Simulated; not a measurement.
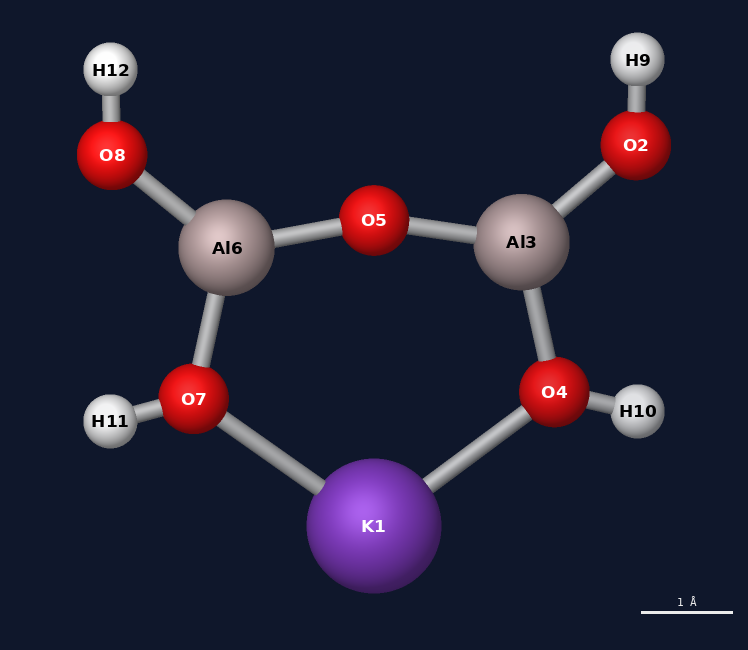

Simulated data, not a measurement (program: the program).

Orthographic view with a scale bar. State: charge +1, singlet. Geometry: a pair of rigid molecules at a changed separation.

Give an XYZ file in the frame of the picture: x to the right, y up, z towards the viewer, origin at the mean of the atomic positions.

```xyz
12
Al2H4KO5
K    0.00  -2.79  -0.37
O    2.90   1.43  -0.22
Al   1.63   0.35  -0.19
O    2.00  -1.31  -0.46
O    0.00   0.59   0.08
Al  -1.63   0.29   0.27
O   -2.00  -1.38   0.10
O   -2.90   1.32   0.59
H    2.92   2.38  -0.10
H    2.92  -1.52  -0.62
H   -2.92  -1.63   0.20
H   -2.92   2.27   0.72
```

Run time: the PBE-D4/def2-TZVPPD run behind this (12 atoms in its input) took 4.6 s of wall time on one NVIDIA H100 GPU, with 2 threads (processor not recorded). The GPU was shared with other jobs. The program was a development build.
